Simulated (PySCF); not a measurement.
**Run report: Si$_{2}$H$_{4}$Cl$_{2}$, geometry relaxation**

- system: Si$_{2}$H$_{4}$Cl$_{2}$, SMILES [SiH3][SiH](Cl)Cl
- method: PBE0-D3(BJ)/def2-SVP geometry optimisation, gas phase (PySCF 2.14.0)

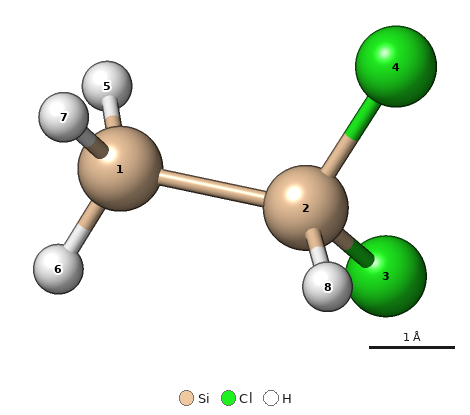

The input geometry (ball-and-stick view, seen at a tilt; atoms are numbered from 1 in the order of the input). Bond lengths as drawn: Cl–Si 2.03 to 2.05 Å, H–Si 1.44 to 1.49 Å and Si–Si 2.30 Å.

### Summary

```csv
quantity,value
outcome,converged
total energy,−1500.867266 hartree
dipole moment,1.59 D
point group,Cs
hardware,"1 CPU thread, shared host"
wall time,21 s
peak memory,0.39 GiB
```

### The input
```
{"job": {"xc": "PBE0", "basis": "def2-SVP", "d3": "d3bj", "grid": 1, "shake": 0.01, "kind": "geom"}, "charge": 0, "multiplicity": 1}
Si    -1.189280    -0.242950    -0.025220
Si     1.062980     0.174060     0.150220
Cl     2.121490    -1.176500    -0.927030
Cl     1.589450     2.019890    -0.563710
H     -1.702760    -0.155020    -1.418690
H     -1.538330    -1.542940     0.485970
H     -1.946540     0.766940     0.754120
H      1.658120     0.137380     1.491860
```

The first line tells a small driver script what to run in PySCF; the rest is the geometry in Å.

Run as:
```bash
OMP_NUM_THREADS=1 python <driver script> task.json out
```

### Output
```
step   0  E = -1500.86235554  max force = 0.020065
step   1  E = -1500.86689664  max force = 0.005029
step   2  E = -1500.86723715  max force = 0.001617
step   3  E = -1500.86726415  max force = 0.000359
step   4  E = -1500.86726564  max force = 0.000356
optimisation converged
```

### Trajectory as extended XYZ (Å, eV, eV/Å), 5 frames, from step=0 to step=4
```
8
Properties=species:S:1:pos:R:3:forces:R:3 step=0 energy=-40840.54492
Si   -1.1893   -0.2429   -0.0252   -0.5340   0.8295  -0.4066
Si    1.0630    0.1741    0.1502    0.4194   0.3474   0.2271
Cl    2.1215   -1.1765   -0.9270    0.3198  -0.7668  -0.5546
Cl    1.5895    2.0199   -0.5637   -0.1655   0.4952  -0.1876
H    -1.7028   -0.1550   -1.4187    0.2050   0.0200  -0.1945
H    -1.5383   -1.5429    0.4860   -0.0865  -1.0318   0.4304
H    -1.9465    0.7669    0.7541   -0.0129   0.1994   0.1964
H     1.6581    0.1374    1.4919   -0.1452  -0.0929   0.4893
8
Properties=species:S:1:pos:R:3:forces:R:3 step=1 energy=-40840.66849
Si   -0.6627    0.0130    0.5500    0.2134  -0.1184   0.0668
Si    1.6470    0.3493    0.7956   -0.2101  -0.1816  -0.2054
Cl    2.6479   -1.0798   -0.3469   -0.1199   0.2586   0.1939
Cl    2.0564    2.2541    0.0973    0.0949  -0.0548   0.0157
H    -0.9784    0.1083   -0.9036   -0.0542   0.0000  -0.0137
H    -1.0077   -1.3459    1.0791   -0.0297   0.0749  -0.0597
H    -1.3966    1.0580    1.3231   -0.0197   0.0104  -0.0178
H     2.1229    0.2462    2.1976    0.1254   0.0109   0.0201
8
Properties=species:S:1:pos:R:3:forces:R:3 step=2 energy=-40840.67775
Si   -0.6638    0.0090    0.5478    0.0702  -0.0213   0.0234
Si    1.6372    0.3503    0.8003   -0.0194  -0.0770  -0.0564
Cl    2.6443   -1.0664   -0.3322   -0.0557   0.0832   0.0581
Cl    2.0828    2.2456    0.1017    0.0257  -0.0153   0.0080
H    -0.9897    0.1071   -0.9047   -0.0100   0.0038  -0.0009
H    -1.0232   -1.3452    1.0676   -0.0092   0.0074  -0.0198
H    -1.4034    1.0537    1.3169   -0.0108   0.0087  -0.0096
H     2.1446    0.2491    2.1947    0.0093   0.0105  -0.0027
8
Properties=species:S:1:pos:R:3:forces:R:3 step=3 energy=-40840.67849
Si   -0.6625    0.0101    0.5459    0.0028   0.0059   0.0093
Si    1.6344    0.3484    0.8043    0.0185  -0.0142  -0.0070
Cl    2.6373   -1.0651   -0.3262   -0.0126   0.0038   0.0042
Cl    2.0975    2.2397    0.1076    0.0045  -0.0008   0.0055
H    -0.9874    0.1111   -0.9067    0.0021   0.0051  -0.0044
H    -1.0294   -1.3439    1.0585   -0.0014  -0.0040  -0.0063
H    -1.4062    1.0553    1.3113   -0.0037   0.0014  -0.0060
H     2.1452    0.2477    2.1975   -0.0102   0.0028   0.0047
8
Properties=species:S:1:pos:R:3:forces:R:3 step=4 energy=-40840.67853
Si   -0.6620    0.0134    0.5432   -0.0145   0.0087  -0.0013
Si    1.6342    0.3457    0.8078    0.0153   0.0093   0.0092
Cl    2.6323   -1.0693   -0.3221    0.0034  -0.0183  -0.0084
Cl    2.1080    2.2353    0.1144    0.0000   0.0001   0.0051
H    -0.9825    0.1173   -0.9104    0.0051   0.0052  -0.0035
H    -1.0336   -1.3414    1.0505    0.0005  -0.0026  -0.0028
H    -1.4083    1.0586    1.3061   -0.0008   0.0000  -0.0027
H     2.1407    0.2437    2.2025   -0.0090  -0.0022   0.0043
```

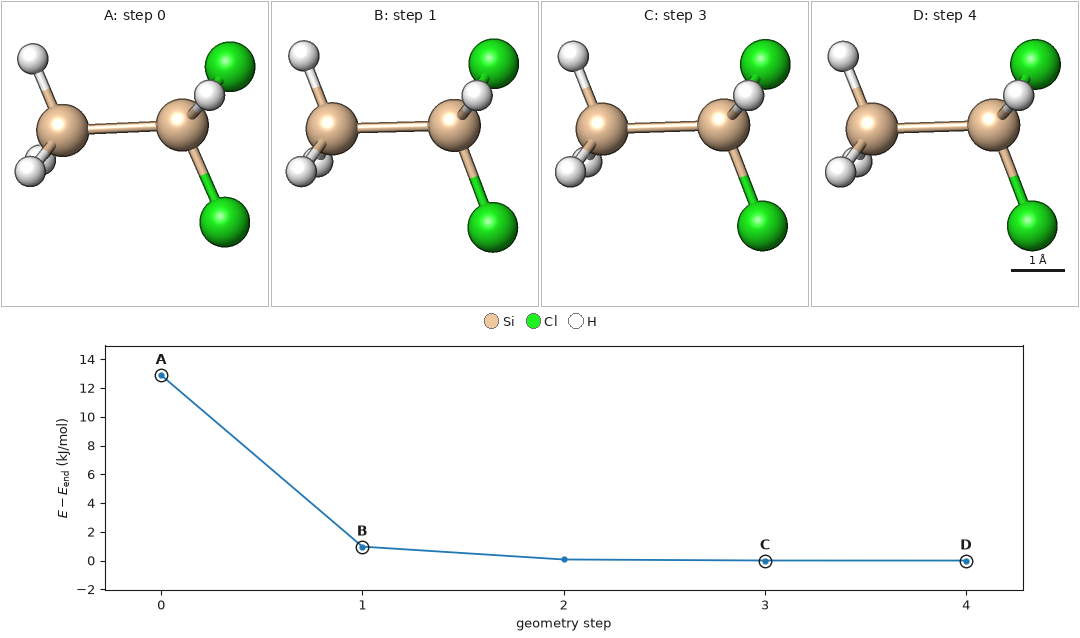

Frames of the relaxation (ball-and-stick view, seen at a tilt) above the curves, on which the letters mark them (steps are counted from 0).

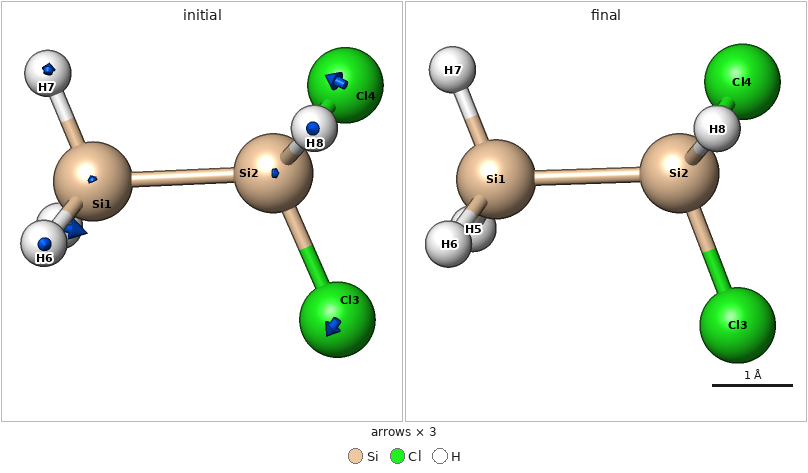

Before (left) and after (right) the relaxation, at one scale (ball-and-stick view, seen at a tilt). The blue arrows give the displacements, magnified 3 times. The atom that moves furthest after the best rigid fit is H5 (0.13 Å). By element the largest moves are H 0.13 Å, Cl 0.11 Å, Si 0.03 Å. Distances before and after: Si1–H6 1.440 → 1.494 Å, Si2–Cl3 2.026 → 2.068 Å, Si1–Si2 2.297 → 2.335 Å, Si2–Cl4 2.048 → 2.068 Å. Among the angles that change: Si2–Si1–H5 113.5° → 108.2°, Si1–Si2–Cl4 112.9° → 108.5°, H5–Si1–H7 106.0° → 110.0°. After 4 geometry steps the energy has fallen by 12.9 kJ/mol. The largest force component goes from 1 to 0.018 eV/Å. (Atoms are counted from 1 in the order of the input.)

Hardware: one thread of Intel Xeon Platinum 8259CL. The machine was shared with other jobs.
